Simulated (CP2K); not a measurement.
**C4H8 (methylcyclopropane): GFN1-xTB**

Aim: the vertical singlet–triplet gap of C4H8 (methylcyclopropane) at GFN1-xTB, from 2 runs. 

The results are computed with CP2K 2026.2.

3 further runs of the same task are left out: 2 that didn't finish, 1 set aside as unsound or not needed.

## 1. The molecule

C4H8: 12 atoms, total charge 0, spin state singlet. SMILES: `CC1CC1`. Geometry: relaxed at PBE0-D4/def2-TZVP.

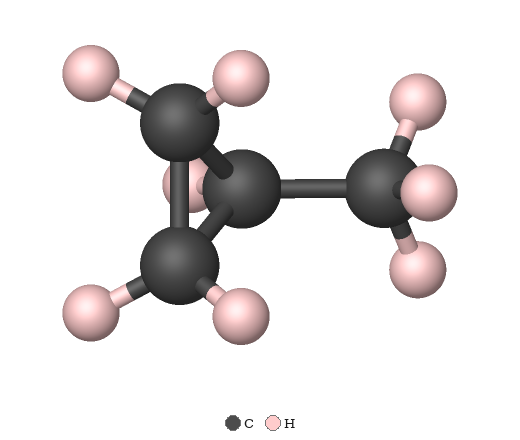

Viewed from a chosen angle; carbon dark grey, hydrogen pink.

## 2. The energy at GFN1-xTB

The input, mol.inp:

```
&global
 project_name mol
 run_type ENERGY
 print_level MEDIUM
&end global
&force_eval
 method QS
 &dft
  &qs
   method XTB
   eps_default 1.0E-10
   &xtb
    gfn_type 1
    check_atomic_charges F
   &end xtb
  &end qs
  # isolated system
  &poisson
   periodic NONE
   poisson_solver ANALYTIC
  &end poisson
  &scf
   scf_guess ATOMIC
   eps_scf 1.0E-07
   max_scf 150
   added_mos 2
   &diagonalization
    algorithm STANDARD
   &end diagonalization
   &mixing
    method BROYDEN_MIXING
    alpha 0.3
    nbuffer 8
   &end mixing
  &end scf
  &print
   &moments
    periodic F
    reference COM
    max_moment 1
   &end moments
   &mo ON
    energies T
    occupation_numbers T
    ndigits 6
    &each
     qs_scf 0
    &end each
    add_last NUMERIC
   &end mo
   &hirshfeld OFF
   &end hirshfeld
  &end print
 &end dft
 &subsys
  # box in angstrom
  &cell
   abc 19.5 20.1 19
   periodic NONE
  &end cell
  &coord
   C      8.893050    11.238800     8.901500
   C      9.420250    10.068100     9.679600
   C     10.868850    10.007000    10.052500
   C     10.318650     9.070700     9.016800
   H      7.993750    10.972200     8.339100
   H      8.642150    12.075500     9.559500
   H      9.639050    11.593300     8.184700
   H      8.731050     9.661300    10.413400
   H     11.140550     9.599100    11.018200
   H     11.506250    10.815500     9.713500
   H     10.586250     9.250100     7.981800
   H     10.215050     8.024500     9.276200
  &end coord
 &end subsys
&end force_eval
```

Run with:

```console
$ OMP_NUM_THREADS=1 cp2k.psmp mol.inp > mol.out
```

The program printed:

```text
CP2K| version string:                                       CP2K version 2026.2
[...]
 GLOBAL| Method name                                                        CP2K
[...]
 GLOBAL| Run type                                                         ENERGY
[...]
                             - Atoms:                                         12
[...]
                             - Spherical basis functions:                     32
[...]
 Number of electrons:                                                         24
[...]
     1 NoMix/Diag. 0.30E+00    0.0     0.01536851       -12.7521354032 -1.28E+01
[...]
    20 Broy./Diag. 0.30E+00    0.0     0.00000003       -12.7522561265 -1.95E-10
  *** SCF run converged in    20 steps ***
[...]
 TB_DIPOLE| Moment [Debye]         -0.08745534       0.08534927      -0.03066536
 TB_DIPOLE| Derivative [a.u.]       0.00000000       0.00000000       0.00000000
[...]
 ENERGY| Total FORCE_EVAL ( QS ) energy [hartree]            -12.752256126499413
[...]
```

Run time: 1.1 s. Hardware: 1 thread of Intel Xeon Platinum 8488C (Sapphire Rapids), shared host; peak memory 0.2 GiB.

## 3. The triplet at the same level

The input, calc.inp:

```
&GLOBAL
 PROJECT calc
 RUN_TYPE ENERGY
 PRINT_LEVEL MEDIUM
&END
&FORCE_EVAL
 METHOD QS
 &DFT
  CHARGE 0
  MULTIPLICITY 3
  UKS T
  &QS
   METHOD XTB
   EPS_DEFAULT 1.0E-10
   &XTB
    GFN_TYPE 1
    CHECK_ATOMIC_CHARGES F
   &END
  &END
  &POISSON
   PERIODIC NONE
   POISSON_SOLVER ANALYTIC
  &END
  &SCF
   SCF_GUESS ATOMIC
   EPS_SCF 1.0E-07
   MAX_SCF 40
   &OT ON
    MINIMIZER CG
    PRECONDITIONER FULL_SINGLE_INVERSE
   &END
   &OUTER_SCF
    EPS_SCF 1.0E-07
    MAX_SCF 10
   &END
  &END
  &PRINT
   &MOMENTS
    PERIODIC F
    REFERENCE COM
    MAX_MOMENT 1
   &END
   &MO_CUBES
    NLUMO 3
    NHOMO -1
    WRITE_CUBE F
   &END
   &HIRSHFELD OFF
   &END
  &END
 &END
 &SUBSYS
  &CELL
   ABC [angstrom] 19.5 20.1 19
   PERIODIC NONE
  &END
  &COORD
   C      8.893050    11.238800     8.901500
   C      9.420250    10.068100     9.679600
   C     10.868850    10.007000    10.052500
   C     10.318650     9.070700     9.016800
   H      7.993750    10.972200     8.339100
   H      8.642150    12.075500     9.559500
   H      9.639050    11.593300     8.184700
   H      8.731050     9.661300    10.413400
   H     11.140550     9.599100    11.018200
   H     11.506250    10.815500     9.713500
   H     10.586250     9.250100     7.981800
   H     10.215050     8.024500     9.276200
  &END
 &END
&END
```

Run with:

```console
$ OMP_NUM_THREADS=1 cp2k.psmp -i calc.inp > calc.out 2>&1
```

The program printed:

```text
CP2K| version string:                                       CP2K version 2026.2
[...]
 GLOBAL| Method name                                                        CP2K
[...]
 GLOBAL| Run type                                                         ENERGY
[...]
                             - Atoms:                                         12
[...]
                             - Spherical basis functions:                     32
[...]
 Number of electrons:                                                         13
[...]
     1 OT CG       0.80E-01    0.0     0.03217683       -12.3494783427 -1.23E+01
[...]
    14 OT CG       0.26E+00    0.0     0.00000009       -12.4161036882 -1.15E-12
  *** SCF run converged in    14 steps ***
[...]
 TB_DIPOLE| Moment [Debye]          0.56650810      -1.03211389       0.65279133
 TB_DIPOLE| Derivative [a.u.]       0.00000000       0.00000000       0.00000000
[...]
 ENERGY| Total FORCE_EVAL ( QS ) energy [hartree]            -12.416103688160266
[...]
```

Run time: 2.6 s. Hardware: 1 thread of Intel Xeon Platinum 8488C (Sapphire Rapids), shared host; peak memory 0.2 GiB.

## 4. Outcome

Level: GFN1-xTB.

| quantity | value |
| --- | --- |
| singlet: total energy | -12.75226 Eh |
| singlet: dipole moment (from atomic charges alone) | 0.13 D |
| singlet: HOMO energy | -11.99 eV |
| singlet: LUMO energy | -3.46 eV |
| singlet: HOMO–LUMO gap | 8.53 eV |
| singlet: dispersion energy | -8.50 kJ/mol |
| triplet: total energy | -12.41610 Eh |
| triplet: dipole moment (from atomic charges alone) | 1.35 D |
| triplet: HOMO energy (highest over α and β) | -3.22 eV |
| triplet: dispersion energy | -8.50 kJ/mol |
| vertical energy of the triplet above the singlet | 9.147 eV |

In words: The method runs without spin polarisation, so open shells lack the exchange term that lowers high spin: such gaps come out too high and can have the wrong sign. At this shape the triplet lies 9.15 eV (211 kcal/mol) above the singlet. The dipole (singlet) comes from point charges on the atoms alone, without atomic dipoles, so it is partial. The dipole (triplet) comes from point charges on the atoms alone, without atomic dipoles, so it is partial.
